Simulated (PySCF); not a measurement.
**Run report: C4H9Br, NMR shielding calculation**

The run: NMR shielding calculation of C4H9Br (1-bromobutane). Method and program: GIAO KT3/pcSseg-1 NMR shielding, non-relativistic, gas phase (PySCF 2.14.0).

The geometry comes from this level: GFN2-xTB, MD frame at 1599 fs, 220 K. Figures and captions count atoms from 1; the log counts them from 0 in places.

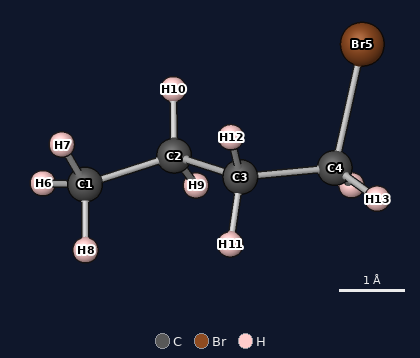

Fig. 1: The structure (ball-and-stick view, seen at a tilt; atoms are numbered from 1 in the order of the input).

**The input**
```
{"job": {"kind": "nmr", "xc": "KT3", "basis": "pcSseg-1", "pop": false}, "charge": 0, "multiplicity": 1}
C      1.794441     1.860900    -0.061323
C      0.618723     1.107122    -0.605082
C     -0.696312     1.911003    -0.526946
C     -1.836742     1.295318    -1.384360
Br    -2.633329    -0.127787    -0.261036
H      2.743701     1.376306    -0.353889
H      1.684588     1.928623     0.992964
H      1.851143     2.823971    -0.508716
H      0.778726     0.827856    -1.648031
H      0.542419     0.170950    -0.110330
H     -0.465029     2.880336    -0.959814
H     -1.014393     1.975662     0.459664
H     -2.619918     1.996069    -1.517949
H     -1.606625     0.828648    -2.327852
```

The first line tells a small driver script what to run in PySCF; the rest is the geometry in Å.

Run on 1 CPU thread, shared host.

Launch command:
```bash
OMP_NUM_THREADS=1 python <driver script> task.json out
```

**What the program printed**
```
coarse grid: 50304 points
cycle   1  E = -2743.3644538360  dE = -9.794e-01  |g| = 6.435e-01  |ddm| = 3.214e+00
cycle   2  E = -2743.2991574459  dE =  6.530e-02  |g| = 6.867e-01  |ddm| = 1.182e+00
cycle   3  E = -2743.4243275478  dE = -1.252e-01  |g| = 1.660e-01  |ddm| = 8.471e-01
cycle   4  E = -2743.4311647984  dE = -6.837e-03  |g| = 5.120e-02  |ddm| = 2.117e-01
cycle   5  E = -2743.4318337962  dE = -6.690e-04  |g| = 1.595e-02  |ddm| = 7.110e-02
cycle   6  E = -2743.4318867600  dE = -5.296e-05  |g| = 4.799e-03  |ddm| = 1.601e-02
cycle   7  E = -2743.4318922543  dE = -5.494e-06  |g| = 8.156e-04  |ddm| = 4.258e-03
final grid: 106256 points
cycle   8  E = -2743.4318456189  dE =  2.433e-07  |g| = 1.316e-03  |ddm| = 2.765e-03
cycle   9  E = -2743.4318444297  dE =  1.189e-06  |g| = 2.451e-03  |ddm| = 3.602e-03
cycle  10  E = -2743.4318461020  dE = -1.672e-06  |g| = 2.604e-04  |ddm| = 2.378e-03
cycle  11  E = -2743.4318461161  dE = -1.414e-08  |g| = 3.582e-05  |ddm| = 2.224e-04
cycle  12  E = -2743.4318461165  dE = -3.511e-10  |g| = 2.860e-06  |ddm| = 3.997e-05
```

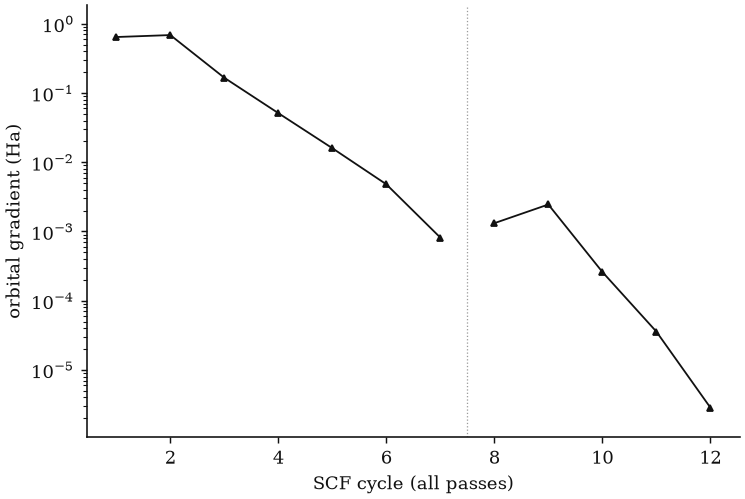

Fig. 2: Convergence of the self-consistent field: orbital gradient against the SCF cycle. The dotted line marks the change from a coarse to the final integration grid. The first 7 cycles use a coarse grid, the final grid takes over at cycle 8, and the field converges after 12 cycles in all.

```
converged SCF energy = -2743.4318461165

GIAO shielding tensors (ppm)
atom      isotropic    diamagn.    paramagn.     s11        s22        s33       span
  0 C      170.230     245.305     -75.074    154.577    167.964    188.150     33.573
  1 C      159.318     248.379     -89.061    138.112    165.293    174.549     36.437
  2 C      142.132     247.705    -105.572    126.799    130.080    169.517     42.718
  3 C      137.851     246.926    -109.075    111.548    139.008    162.996     51.448
  4 Br    2190.399    3128.696    -938.297   1502.817   2049.786   3018.594   1515.777
  5 H       30.089      28.646       1.442     25.636     27.449     37.181     11.546
  6 H       31.230      30.347       0.883     26.713     29.540     37.437     10.725
  7 H       31.582      29.060       2.522     27.381     30.227     37.140      9.759
  8 H       30.877      32.548      -1.671     25.433     31.572     35.624     10.191
  9 H       30.363      34.444      -4.081     25.016     32.104     33.969      8.954
 10 H       30.178      29.938       0.240     24.935     29.914     35.683     10.748
 11 H       30.935      32.578      -1.643     26.431     32.817     33.557      7.127
 12 H       28.528      28.796      -0.269     21.743     28.153     35.686     13.943
 13 H       28.622      30.442      -1.820     22.979     27.380     35.506     12.527
```

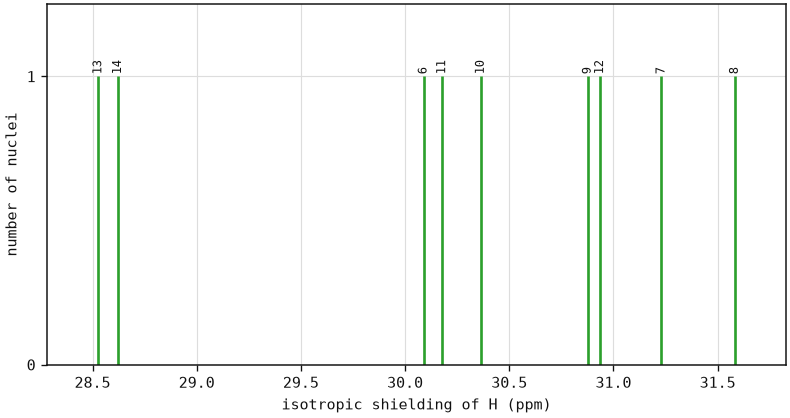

Fig. 3: Isotropic shieldings of the hydrogen nuclei in this fixed geometry, labelled by atom number; shielding grows to the right, so chemical shift grows to the left. The least shielded is H13 (28.5 ppm), the most shielded H8 (31.6 ppm).

**Results in brief**

| quantity | value |
| --- | --- |
| outcome | converged |
| total energy | −2743.431846 hartree |
| HOMO | −6.48 eV |
| LUMO | −1.01 eV |
| dipole moment | 2.06 D |
| isotropic shielding, C | 137.9 to 170.2 ppm |
| isotropic shielding, Br | 2190.4 ppm |
| isotropic shielding, H | 28.5 to 31.6 ppm |
| wall time | 21 s |
| peak memory | 0.69 GiB |

**Notes**

Spin–orbit coupling is left out, which matters for the heavy atoms.

Hardware used: one thread of Arm Neoverse V1. The machine was shared with other jobs.
